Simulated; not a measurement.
# CsRh: one candidate of a structure search, part 2 of 3

The task: take a trial cell of CsRh to zero force and stress.

DFT PBE, scalar-relativistic, plane waves, PAW.

## (4) Relaxation on the finer mesh

input.yaml reads:

```yaml
crystal:
  lattice:
    - [2.46766157, 1.42470507, 6.45811785]
    - [-2.46766157, 1.42470507, 6.45811785]
    - [0.0, -2.84941014, 6.45811785]
  atoms:
    - { symbol: Cs, position: [0.0, 0.0, 0.0] }
    - { symbol: Rh, position: [0.5, 0.5, 0.5], spin: 1.94 }
basis:
  ecutwfc: 420
kpoints:
  mp_grid: { grid: [12, 12, 12] }
hamiltonian:
  xc: pbe
scf:
  occupations: { method: gaussian, width: 0.1 }
output:
  forces: true
  stress: true
  eigenvalues: true
  populations: true
magnetization:
  spin_polarized: true
relax:
  adjacent_minimum: "off"
  f_tol: 0.01
  max_steps: 80
  cell: { stress_tol: 0.05 }
```

Launch:

```sh
dft run input.yaml --threads 1 --pin off --max-ram 2048MiB --backend cpu --events-out ev --progress --plain --runs-dir out
```

What it wrote:

```text
Warning: RAYON_NUM_THREADS=1 ignored (pool sized by the plan → 1); use --threads N
basis.fft_grid_basis auto: the FFT boxes are laid along the combinations [[1, 0, -1], [0, 1, -1], [0, 0, 1]] of the cell's own vectors, 4.935, 4.935 and 7.059 Å long. The dense box has 36×36×48 points. Along the cell's own vectors, as sized, it would have 48×48×48, 1.78 times as many. Of the 12 symmetry operations that the crystal satisfies within crystal.symmetry.tolerance (time reversal apart; of a slab, those that keep its plane) the dense box along the cell's own vectors carries 12, and the one as laid loses 8 of those. basis.fft_grid_basis: typed keeps the cell's own vectors: state it where this run's energies or levels are differenced outside the engine with another run's, or held beside a run that keeps those vectors.
Engine: dft, aarch64-unknown-linux-gnu
Pseudopotentials: kind: paw
Pseudopotential: Cs, paw, valence charge 9, recommended cutoff 420 eV (normal), Cs.paw
Pseudopotential: Rh, paw, valence charge 17, recommended cutoff 420 eV (normal), Rh.paw
Functional definition: PBE
  parameter kappa = 0.804
  parameter beta = 0.06672455060314922
  exchange = pbe_x(kappa = kappa, mu = beta*pi^2/3)
  correlation = pbe_c(beta = beta)
Crystal: 2 atoms, lattice volume = 136.228 Å³
Basis set: ecut = 420 eV, 2655 PW (Γ), FFT grids on a1−a3, a2−a3, a3, exchange–correlation on 72×72×96 points (8 copies of the dense FFT grid, shifted against one another)
Bands: 18, of which v1, the nominal top of the filled ones, is band 13 counted from 1 (12 counted from 0)
Symmetry: 12 space group operations
Space group: R-3m (ITA 166), of the structure as read, at distance tolerance 5.1e-5 Å
Magnetic group: BNS 166.97 (UNI 1327), of the structure as read, at distance tolerance 5.1e-5 Å
k-points: 189 of 1728
Non-local potential: Cs, projectors of the file, l = 0: 3, l = 1: 2, l = 2: 2, l = 3: 2
Non-local potential: Rh, projectors of the file, l = 0: 3, l = 1: 2, l = 2: 2, l = 3: 1
PAW form: soft (Blöchl's): semilocal exchange-correlation on the pseudo side does not see the compensation charge
PAW one-centre angular grid: Cs, 194 points (default); XC on 64 Gauss nodes
PAW one-centre angular grid: Rh, 590 points (default); XC on 64 Gauss nodes
Initial density: superposition of atomic densities (chi_scale 0.1, normalization cell, long waves kept (reshape's long-wave potential 0.01 eV rms))
Starting moments: Σ|m| = 1.94 μB on 1 of 2 sites
Initial wavefunctions: pseudopotential atomic-orbital guess
Functional: x = pbe(κ = 0.804, μ = 0.2195149727645171), c = pbe(β = 0.06672455060314922)
SCF iter   1: F=—  HF=-12071.200900 eV  |F-HF|=—  |Δ(HF+E_count)|=         —  Δρ=3.60e-2 (↑3.46e-2 ↓3.60e-2)  dr2=1.38e1  dr2_m=4.69e-2  M=1.915 μB ∫|m|=2.203 μB  β_m=0.30  ethr=3.10e-3  ⟨swp⟩=6.3  Hψ=37824  notcnv=0
Mixer restart at iter 1: flushing history
preconditioner: auto → Kerker (q_TF=auto, 2.070 Å⁻¹)  [metal: Δε(μ)=0.000 eV  Ē_g=6.343 eV  σ=0.100 eV  W_gap=0.00  n_scr=22 (ndim 8)  ℏωp=12.7 eV  f_vac=0.014  D(μ)=13.11/eV (n_scr^D=170)]
spin=Collinear: Kerker preconditioning applied to the charge; magnetization (m = ρ↑ − ρ↓) channel mixes plain (no charge-response kernel on spin).
SCF iter   2: F=—  HF=-12070.178490 eV  |F-HF|=—  |Δ(HF+E_count)|=    1.02e0  Δρ=1.61e-2 (↑1.09e-2 ↓1.61e-2)  dr2=2.57e0  dr2_m=3.47e-2  M=1.944 μB ∫|m|=2.147 μB  β_m=0.38  ethr=3.10e-3  ⟨swp⟩=2.7  Hψ=16730  notcnv=0  defer=37
SCF iter   3: F=—  HF=-12069.757771 eV  |F-HF|=—  |Δ(HF+E_count)|=   4.21e-1  Δρ=1.09e-2 (↑5.38e-3 ↓1.09e-2)  dr2=4.47e-1  dr2_m=2.92e-2  M=1.899 μB ∫|m|=2.054 μB  β_m=0.69  ethr=3.10e-3  ⟨swp⟩=2.4  Hψ=13053  notcnv=0  defer=37
SCF iter   4: F=—  HF=-12069.790717 eV  |F-HF|=—  |Δ(HF+E_count)|=   3.29e-2  Δρ=7.33e-3 (↑1.99e-3 ↓7.33e-3)  dr2=9.14e-2  dr2_m=1.59e-2  M=1.709 μB ∫|m|=1.822 μB  β_m=0.84  ethr=1.72e-3  ⟨swp⟩=3.1  Hψ=15190  notcnv=0  defer=44
SCF iter   5: F=—  HF=-12069.898134 eV  |F-HF|=—  |Δ(HF+E_count)|=         —  Δρ=1.87e-2 (↑1.33e-3 ↓1.87e-2)  dr2=8.04e-2  dr2_m=1.14e-1  M=1.615 μB ∫|m|=1.712 μB  β_m=1.00  ethr=3.51e-4  ⟨swp⟩=2.0  Hψ=11527  notcnv=0  defer=46
Mixer restart at iter 5: flushing history
SCF iter   6: F=—  HF=-12069.857143 eV  |F-HF|=—  |Δ(HF+E_count)|=   4.10e-2  Δρ=3.38e-3 (↑1.10e-3 ↓3.38e-3)  dr2=6.52e-3  dr2_m=4.46e-3  M=1.611 μB ∫|m|=1.697 μB  β_m=0.84  ethr=1.92e-4  ⟨swp⟩=2.0  Hψ=13419  notcnv=0  defer=46
SCF iter   7: F=—  HF=-12069.862437 eV  |F-HF|=—  |Δ(HF+E_count)|=   5.29e-3  Δρ=3.16e-3 (↑4.75e-4 ↓3.16e-3)  dr2=4.91e-3  dr2_m=3.42e-3  M=1.622 μB ∫|m|=1.693 μB  β_m=0.92  ethr=2.51e-5  ⟨swp⟩=2.0  Hψ=12389  notcnv=0  defer=46
SCF iter   8: F=—  HF=-12069.865905 eV  |F-HF|=—  |Δ(HF+E_count)|=   3.47e-3  Δρ=2.44e-3 (↑4.60e-4 ↓2.44e-3)  dr2=3.34e-3  dr2_m=1.96e-3  M=1.646 μB ∫|m|=1.705 μB  β_m=0.30  ethr=1.89e-5  ⟨swp⟩=2.1  Hψ=11079  notcnv=0  defer=46
SCF iter   9: F=—  HF=-12069.868298 eV  |F-HF|=—  |Δ(HF+E_count)|=   2.39e-3  Δρ=1.70e-3 (↑2.38e-4 ↓1.70e-3)  dr2=1.67e-3  dr2_m=9.86e-4  M=1.668 μB ∫|m|=1.717 μB  β_m=0.98  ethr=1.28e-5  ⟨swp⟩=2.0  Hψ=11228  notcnv=0  defer=44
SCF iter  10: F=—  HF=-12069.869874 eV  |F-HF|=—  |Δ(HF+E_count)|=   1.58e-3  Δρ=9.56e-4 (↑8.87e-5 ↓9.56e-4)  dr2=3.57e-4  dr2_m=3.10e-4  M=1.715 μB ∫|m|=1.754 μB  β_m=0.93  ethr=6.41e-6  ⟨swp⟩=2.1  Hψ=11911  notcnv=0  defer=46
SCF iter  11: F=—  HF=-12069.870283 eV  |F-HF|=—  |Δ(HF+E_count)|=   4.09e-4  Δρ=1.27e-4 (↑5.58e-5 ↓1.27e-4)  dr2=7.51e-5  dr2_m=4.89e-6  M=1.738 μB ∫|m|=1.773 μB  β_m=0.96  ethr=1.37e-6  ⟨swp⟩=2.0  Hψ=12211  notcnv=0  defer=45
SCF iter  12: F=—  HF=-12069.870282 eV  |F-HF|=—  |Δ(HF+E_count)|=   9.28e-7  Δρ=1.93e-4 (↑3.70e-5 ↓1.93e-4)  dr2=3.25e-5  dr2_m=1.37e-5  M=1.733 μB ∫|m|=1.769 μB  β_m=0.98  ethr=2.89e-7  ⟨swp⟩=2.0  Hψ=11443  notcnv=0  defer=45
SCF iter  13: F=—  HF=-12069.870296 eV  |F-HF|=—  |Δ(HF+E_count)|=   1.38e-5  Δρ=2.72e-5 (↑9.77e-6 ↓2.72e-5)  dr2=2.72e-6  dr2_m=2.50e-7  M=1.739 μB ∫|m|=1.773 μB  β_m=0.99  ethr=1.25e-7  ⟨swp⟩=2.2  Hψ=11544  notcnv=0  defer=45
SCF iter  14: F=—  HF=-12069.870297 eV  |F-HF|=—  |Δ(HF+E_count)|=   7.94e-7  Δρ=1.33e-5 (↑4.81e-6 ↓1.33e-5)  dr2=4.07e-7  dr2_m=6.09e-8  M=1.738 μB ∫|m|=1.773 μB  β_m=1.00  ethr=1.05e-8  ⟨swp⟩=2.7  Hψ=11419  notcnv=0  defer=44
SCF iter  15: F=—  HF=-12069.870297 eV  |F-HF|=—  |Δ(HF+E_count)|=   2.73e-7  Δρ=1.10e-5 (↑1.50e-6 ↓1.10e-5)  dr2=6.03e-8  dr2_m=4.01e-8  M=1.738 μB ∫|m|=1.773 μB  β_m=1.00  ethr=1.57e-9  ⟨swp⟩=2.0  Hψ=11344  notcnv=0  defer=45
SCF iter  16: F=—  HF=-12069.870297 eV  |F-HF|=—  |Δ(HF+E_count)|=   9.78e-8  Δρ=1.33e-6 (↑5.24e-7 ↓1.33e-6)  dr2=2.07e-9  dr2_m=3.11e-10  M=1.738 μB ∫|m|=1.772 μB  β_m=1.00  ethr=2.32e-10  ⟨swp⟩=2.0  Hψ=12027  notcnv=0  defer=45
iter 17 did not close the SCF: its close was put off until two iterations running show no level that it waits for move by more than its bar (scf_convergence_deferred on its scf_iter line)
SCF iter  17: F=-12069.870297 eV  HF=-12069.870297 eV  |F-HF|=2.46e-10  |Δ(HF+E_count)|=   2.11e-9  Δρ=8.52e-7 (↑1.94e-7 ↓8.52e-7)  dr2=8.44e-10  dr2_m=1.82e-10  M=1.738 μB ∫|m|=1.772 μB  β_m=1.00  ethr=7.97e-12  ⟨swp⟩=2.0  Hψ=21882  notcnv=0
iter 18 did not close the SCF: its close was put off until two iterations running show no level that it waits for move by more than its bar (scf_convergence_deferred on its scf_iter line)
SCF iter  18: F=-12069.870297 eV  HF=-12069.870297 eV  |F-HF|=2.91e-11  |Δ(HF+E_count)|=  1.91e-10  Δρ=2.27e-7 (↑7.47e-8 ↓2.27e-7)  dr2=1.02e-10  dr2_m=1.24e-11  M=1.738 μB ∫|m|=1.772 μB  β_m=1.00  ethr=3.24e-12  ⟨swp⟩=1.0  Hψ=16757  notcnv=0
SCF iter  19: F=-12069.870297 eV  HF=-12069.870297 eV  |F-HF|=1.82e-11  |Δ(HF+E_count)|=  3.64e-11  Δρ=1.83e-7 (↑4.21e-8 ↓1.83e-7)  dr2=3.75e-11  dr2_m=1.26e-11  M=1.738 μB ∫|m|=1.772 μB  ethr=1.00e-12  ⟨swp⟩=1.0  Hψ=15728  notcnv=0
the search or the solves at the SCF's close seem to have found levels that the self-consistency loop had missed (the run counts 2). By its estimate they hold under 1e-12 electrons; where the run keeps them, the occupations were computed again with them
SCF 1 converged in 19 iterations: F = -12069.870297 eV  dr2 = 3.75e-11
relax step   1: F+E_penalty+E_count = -12069.87029718 eV  Δ(F+E_penalty+E_count) = +0.000e0 eV  max|allowed force component| = 3.313e-29 eV/Å  Δτ_max = 0.0000 Å  P = -1.757 GPa  Ω = 136.228 Å³  (19 SCF iters, dr2 threshold 1.00e-7 eV, accepted)
[... from here on, the SCF cycles and remarks between the steps are left out ...]
relax step   2: F+E_penalty+E_count = -12069.99421770 eV  Δ(F+E_penalty+E_count) = -1.239e-1 eV  max|allowed force component| = 3.471e-29 eV/Å  Δτ_max = 0.0000 Å  P = -1.751 GPa  Ω = 128.442 Å³  energy of the carried Pulay correction = +4.483e-4 eV  (10 SCF iters, dr2 threshold 2.00e-7 eV, accepted)
relax step   3: F+E_penalty+E_count = -12070.13028013 eV  Δ(F+E_penalty+E_count) = -1.361e-1 eV  max|allowed force component| = 1.630e-29 eV/Å  Δτ_max = 0.0000 Å  P = -1.764 GPa  Ω = 118.195 Å³  energy of the carried Pulay correction = +1.111e-3 eV  (11 SCF iters, dr2 threshold 2.00e-7 eV, accepted)
relax step   4: F+E_penalty+E_count = -12070.29134677 eV  Δ(F+E_penalty+E_count) = -1.611e-1 eV  max|allowed force component| = 4.628e-29 eV/Å  Δτ_max = 0.0000 Å  P = -1.903 GPa  Ω = 104.569 Å³  energy of the carried Pulay correction = +2.124e-3 eV  (10 SCF iters, dr2 threshold 2.00e-7 eV, accepted)
relax step   5: F+E_penalty+E_count = -12070.49530106 eV  Δ(F+E_penalty+E_count) = -2.040e-1 eV  max|allowed force component| = 2.524e-29 eV/Å  Δτ_max = 0.0000 Å  P = -2.389 GPa  Ω = 89.406 Å³  energy of the carried Pulay correction = +3.430e-3 eV  (62 SCF iters, dr2 threshold 2.00e-7 eV, accepted)
relax step   6: F+E_penalty+E_count = -12070.71791475 eV  Δ(F+E_penalty+E_count) = -2.226e-1 eV  max|allowed force component| = 1.683e-29 eV/Å  Δτ_max = 0.0000 Å  P = -2.861 GPa  Ω = 76.189 Å³  energy of the carried Pulay correction = +4.726e-3 eV  (10 SCF iters, dr2 threshold 2.00e-7 eV, accepted)
relax step   7: F+E_penalty+E_count = -12070.93443604 eV  Δ(F+E_penalty+E_count) = -2.165e-1 eV  max|allowed force component| = 1.893e-29 eV/Å  Δτ_max = 0.0000 Å  P = -2.722 GPa  Ω = 64.533 Å³  energy of the carried Pulay correction = +6.006e-3 eV  (10 SCF iters, dr2 threshold 2.00e-7 eV, accepted)
relax step   8: F+E_penalty+E_count = -12071.07206982 eV  Δ(F+E_penalty+E_count) = -1.376e-1 eV  max|allowed force component| = 6.311e-30 eV/Å  Δτ_max = 0.0000 Å  P = -0.745 GPa  Ω = 54.781 Å³  energy of the carried Pulay correction = +7.194e-3 eV  (9 SCF iters, dr2 threshold 2.00e-7 eV, accepted)
relax step   9: F+E_penalty+E_count = -12071.07879177 eV  Δ(F+E_penalty+E_count) = -6.722e-3 eV  max|allowed force component| = 2.104e-30 eV/Å  Δτ_max = 0.0000 Å  P = -0.471 GPa  Ω = 54.137 Å³  energy of the carried Pulay correction = +7.281e-3 eV  (10 SCF iters, dr2 threshold 2.00e-7 eV, accepted)
relax step  10: F+E_penalty+E_count = -12071.12270992 eV  Δ(F+E_penalty+E_count) = -4.392e-2 eV  max|allowed force component| = 3.471e-29 eV/Å  Δτ_max = 0.0000 Å  P = +1.280 GPa  Ω = 51.171 Å³  energy of the carried Pulay correction = +7.749e-3 eV  (12 SCF iters, dr2 threshold 2.00e-7 eV, accepted)
relax step  11: F+E_penalty+E_count = -12071.13695461 eV  Δ(F+E_penalty+E_count) = -1.424e-2 eV  max|allowed force component| = 5.890e-29 eV/Å  Δτ_max = 0.0000 Å  P = +1.233 GPa  Ω = 51.472 Å³  energy of the carried Pulay correction = +7.788e-3 eV  (11 SCF iters, dr2 threshold 2.00e-7 eV, accepted)
relax step  12: F+E_penalty+E_count = -12071.14397370 eV  Δ(F+E_penalty+E_count) = -7.019e-3 eV  max|allowed force component| = 2.524e-28 eV/Å  Δτ_max = 0.0000 Å  P = -0.224 GPa  Ω = 53.737 Å³  energy of the carried Pulay correction = +7.496e-3 eV  (13 SCF iters, dr2 threshold 2.00e-7 eV, accepted)
relax step  13: F+E_penalty+E_count = -12071.14432327 eV  Δ(F+E_penalty+E_count) = -3.496e-4 eV  max|allowed force component| = 7.573e-29 eV/Å  Δτ_max = 0.0000 Å  P = -0.014 GPa  Ω = 53.346 Å³  energy of the carried Pulay correction = +7.541e-3 eV  (12 SCF iters, dr2 threshold 1.70e-7 eV, accepted)
relax step  14: F+E_penalty+E_count = -12071.14153231 eV  Δ(F+E_penalty+E_count) = +2.791e-3 eV  max|allowed force component| = 1.262e-28 eV/Å  Δτ_max = 0.0000 Å  P = -0.035 GPa  Ω = 53.346 Å³  stress off target by 4.37e-2 GPa  SCF on the basis re-selected at this cell (its energy is not comparable with the rows above)  (9 SCF iters)
basis re-selected at this cell: Δ(F+E_penalty+E_count) = +2.791e-3 eV, ΔP = -0.022 GPa vs the last step (what re-selecting the basis moved, of the pressure what is left beyond the Pulay correction that the steps carried, after the strain that the cell walked since its last selection, with what the two solves' SCF thresholds leave and, on support functions, any second-order correction that the steps lacked; it is no measure of the basis error at this ecutwfc). The dense FFT grid was sized anew with the basis: this SCF ran on 24×24×40 points, the steps before it on 36×36×48, so part of this shift can come from that change (see relax.cell in the input reference). This SCF's stress stands 4.37e-2 GPa from its target on what of the cell is left free (relax.cell.stress_tol is 5.00e-2 GPa) and its largest allowed force component is 1.26e-28 eV/Å (relax.f_tol is 1.00e-2 eV/Å): within both
SCF converged after 9 iterations
Magnetization: -0.0000 μB (13.0000 up, 13.0000 down)
Absolute magnetization: 0.0000 μB (∫|ρ↑−ρ↓|, with the PAW one-centre terms)
Spin contamination: 0.0000 ħ² per cell (⟨S²⟩ above its minimum at these occupations)
Per-site moments (μB) at R_I (Å): [(5.339685826176958e-7, 1.3540373984989644), (-2.2597017285751946e-5, 1.3540373984989644)]
Free energy (F): -12071.141532 eV
Harris-Foulkes:  -12071.141532 eV  (|F-HF|=7.28e-12)
Internal energy: -12071.129088 eV  (E = F + TS)
E sigma→0 (E₀):  -12071.135310 eV
Entropy (-TS):   -0.012444 eV (-6.222 meV/atom)
Fermi energy:    11.496538 eV
--- Per-component energies (eV) ---
  E_band       = -232.645560
  E_kinetic    = 720.789351
  E_local      = -2724.947507  (includes V_loc(G=0)·N_el)
  E_nonlocal   = 391.501963
  E_hartree    = 1040.407032
  E_xc         = -395.517610
  E_vxc        = -404.119329  (∫ρ·V_xc dr)
  E_paw        = -8656.767616  (= ΣΔE_a)
  E_vpaw       = -296.684796  (= ΣTr[D̂ρ^β])
  E_aug_tail   = 0.000894  (compensation charges beyond the density's cutoff)
  E_ewald      = -2446.595596
  E_smearing   = -0.012444  (= −TS)
  E_closure    = 0.000000  (closes the sum)
  Σ components = -12071.141532   (vs F -12071.141532, Δ=0.00e0)
--- Forces (eV/Å), atoms counted from 1 ---
  atom   1  Cs    -0.00000000     0.00000000     0.00000000
  atom   2  Rh     0.00000000     0.00000000    -0.00000000
  max |Σ_I F_I| component: 1.51e-28 eV/Å
--- Stress (GPa, compression-positive) ---
       -0.043742       0.000000      -0.000000
        0.000000      -0.043742       0.000000
       -0.000000       0.000000      -0.018881
  P = ⅓ Tr σ = -0.0355 GPa (-0.355 kbar)
--- Band table (eV; the first three rows and the last of 378) ---
  k-point 0 ↑: bands = ["-65.2977", "-33.3058", "-33.3058", "-33.0835", "-11.4303", "1.7800", "4.0735", "4.0735", "8.4046", "10.4899", "10.6142", "10.6142", "11.1660", "11.1660", "14.4712", "17.1320", "17.1320", "17.2832"]
  k-point 1 ↑: bands = ["-65.2976", "-33.3083", "-33.3064", "-33.0832", "-11.3802", "1.8239", "3.7001", "3.9945", "8.5654", "10.5629", "10.6107", "10.6801", "11.1399", "11.1807", "14.7669", "16.4713", "16.9425", "17.3758"]
  k-point 2 ↑: bands = ["-65.2971", "-33.3150", "-33.3082", "-33.0824", "-11.2386", "1.9479", "2.8105", "3.7887", "9.0018", "10.4540", "10.8383", "10.8670", "11.0750", "11.2119", "14.8597", "16.0031", "16.4212", "18.0849"]
  k-point 188 ↓: bands = ["-65.2977", "-33.3058", "-33.3058", "-33.0837", "-11.4131", "1.3869", "4.0450", "4.0450", "9.4747", "10.6985", "10.6985", "11.3252", "11.3252", "12.1688", "13.0470", "14.8981", "16.6493", "16.6493"]
--- Relaxed structure (13 steps of the walk, 13 accepted, 1 SCFs on fresh bases) ---
  F+E_penalty+E_count = -12071.14153231 eV   max|allowed force component| = 1.262e-28 eV/Å   (the final SCF, on the basis selected at the relaxed cell)
  cell:  # Å, volume = 53.3458 Å³
    - [1.715006858177487, 0.9901596712308272, 5.235738498583376]
    - [-1.715006858177487, 0.9901596712308272, 5.235738498583376]
    - [-3.858372899019612e-33, -1.9803193424616539, 5.235738498583376]
  atoms:
    - { symbol: Cs, position: [-1.536301462947788e-36, -1.9427950135618203e-36, 3.7265420958292076e-37] }
    - { symbol: Rh, position: [0.5, 0.5, 0.49999999999999994] }
--- Löwdin populations: 2 sites ---
  site symbol       q [e]    m [muB]
     0     Cs      8.1764     0.0000
     1     Rh     17.4719    -0.0000
  spilling = 0.013530 (of n_electrons = 26.000000)
```

Run time: 24 min. Hardware: 1 thread of Arm Neoverse V1, shared host; peak memory 1.9 GiB.

Step by step:

```
step  E - E(step 1) (eV/cell)  largest force component (eV/Å)  pressure (GPa)  volume (Å³)
   1                   0.0000                          0.0000           -1.76       136.23
   2                  -0.1239                          0.0000           -1.75       128.44
   3                  -0.2600                          0.0000           -1.76       118.19
   4                  -0.4211                          0.0000           -1.90       104.57
   5                  -0.6250                          0.0000           -2.39        89.41
   6                  -0.8476                          0.0000           -2.86        76.19
   7                  -1.0641                          0.0000           -2.72        64.53
   8                  -1.2018                          0.0000           -0.75        54.78
   9                  -1.2085                          0.0000           -0.47        54.14
  10                  -1.2524                          0.0000            1.28        51.17
  11                  -1.2667                          0.0000            1.23        51.47
  12                  -1.2737                          0.0000           -0.22        53.74
  13                  -1.2740                          0.0000           -0.01        53.35
  14                  -1.2712                          0.0000           -0.04        53.35
```

Step 1 is the start. Step 14 repeats the geometry before it on a plane-wave basis chosen anew for that cell, so its energy need not be comparable with the rows above.

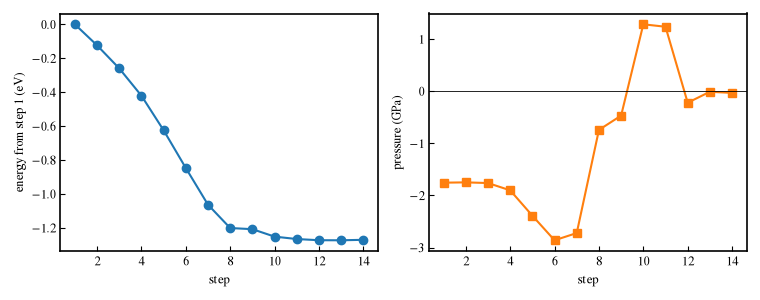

Energy and pressure along the relaxation.

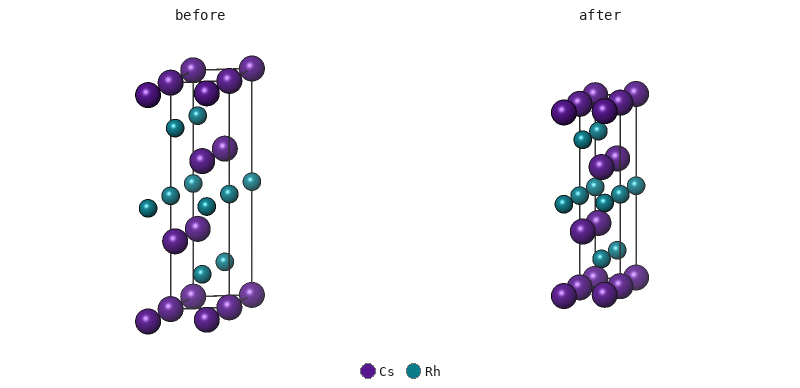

The structure before (left) and after (right) the relaxation, drawn at the same scale.

Lengths and angles in the start's conventional setting:

|  | before | after | change |
| --- | --- | --- | --- |
| a (Å) | 4.935 | 3.430 | -30.5 % |
| b (Å) | 4.935 | 3.430 | -30.5 % |
| c (Å) | 19.374 | 15.707 | -18.9 % |
| volume (Å³/atom) | 68.11 | 26.67 | -60.8 % |
| shortest distance (Å) | 4.307 | 3.283 | -23.8 % |
| space group (0.01 Å) | R-3m | R-3m | same |

The run keeps the 12 symmetry operations of the start, so it could not have lowered the symmetry.

Site by site:

```
atom  Löwdin electrons
 Cs1              8.18
 Rh2             17.47
```

The Löwdin counts miss 0.35 of the 26 electrons, which the atomic orbitals do not span, so they are no charges.

(Continued in part 3 of 3.)
